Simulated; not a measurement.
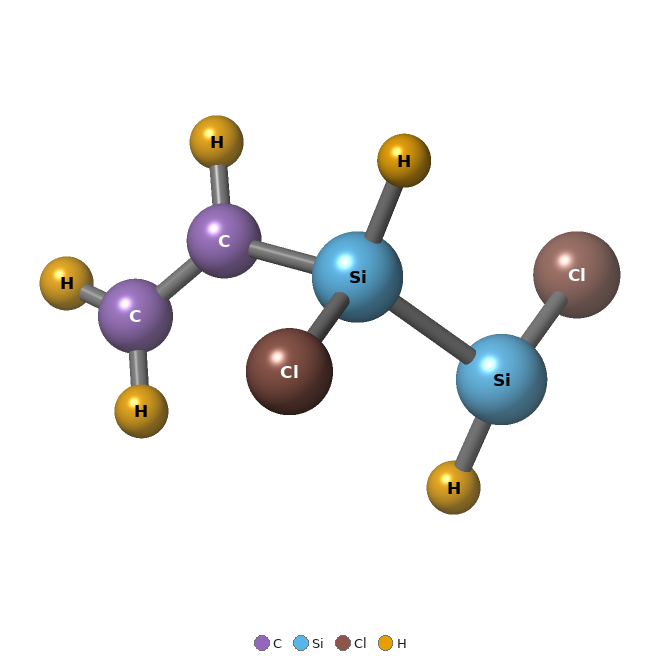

The structure as it stands in the input.

Input:

```yaml
crystal:
  periodic: [false, false, false]
  atoms:
    - {symbol: C, position_ang: [-0.149600, -1.757300, 0.874800]}
    - {symbol: C, position_ang: [0.390800, -0.517500, 0.962700]}
    - {symbol: Si, position_ang: [0.854000, 0.610200, -0.409400]}
    - {symbol: Cl, position_ang: [1.997100, -0.585000, -1.694800]}
    - {symbol: Si, position_ang: [-0.895400, 1.595000, -1.448100]}
    - {symbol: Cl, position_ang: [-1.878000, 2.905300, -0.170300]}
    - {symbol: H, position_ang: [-0.425900, -2.164600, -0.087400]}
    - {symbol: H, position_ang: [-0.399000, -2.268400, 1.748600]}
    - {symbol: H, position_ang: [0.632000, -0.108000, 1.992000]}
    - {symbol: H, position_ang: [1.856100, 1.620000, 0.132000]}
    - {symbol: H, position_ang: [-1.916900, 0.613200, -1.879500]}
basis:
  gaussian: {orbitals: def2-SVP}
magnetization: {spin_polarized: true, initial_magnetization: 1}
hamiltonian: {xc: pbe, dispersion: d4}
relax: {f_tol: 0.03, max_steps: 200}
```

Result (its end):

```
mean field -42921.16694923 eV, -1577.3237923724 hartree, gradient 1.0e-5 eV, S^2 0.752411; 1 other end points of the search recorded, 0 dependent functions left out
the calculation of the forces begins
reference -42921.16698776 eV, -1577.3237937883 hartree; 40, 39 occupied and 85, 86 virtual orbitals, 1388 factors
Total energy: -42921.54477283 eV, -1577.3376771336 hartree
Atom 0 at     0.070694    -1.807784     0.978679 Å, force     0.011027     0.021648    -0.004510 eV/Å
Atom 1 at     0.172745    -0.463105     0.975926 Å, force     0.010076     0.007681    -0.019499 eV/Å
Atom 2 at     0.873380     0.533535    -0.442720 Å, force     0.001320    -0.010372    -0.017754 eV/Å
Atom 3 at     1.595712    -0.756893    -1.927232 Å, force     0.000572     0.006258     0.009506 eV/Å
Atom 4 at    -0.842924     1.801605    -1.441028 Å, force    -0.007167    -0.004629    -0.002736 eV/Å
Atom 5 at    -1.710747     2.917659     0.116829 Å, force     0.001329     0.002039     0.004002 eV/Å
Atom 6 at     0.441650    -2.411570     0.132117 Å, force    -0.012919    -0.004764     0.014691 eV/Å
Atom 7 at    -0.377958    -2.355627     1.824637 Å, force    -0.001437    -0.007615     0.004294 eV/Å
Atom 8 at    -0.216892     0.121069     1.831306 Å, force    -0.007765    -0.018472     0.007099 eV/Å
Atom 9 at     1.987123     1.438133     0.003002 Å, force    -0.001463     0.002799     0.003196 eV/Å
Atom 10 at    -1.927584     0.925879    -2.030917 Å, force     0.006427     0.005426     0.001711 eV/Å
Dipole moment:    -0.009652    -0.148646     0.148183 e Å
```

The run behind this (11 atoms in its input) took 9.5 s on one NVIDIA H100 GPU, with 3 threads (processor not recorded). The GPU was shared, so the time is rough. The program was a development build.
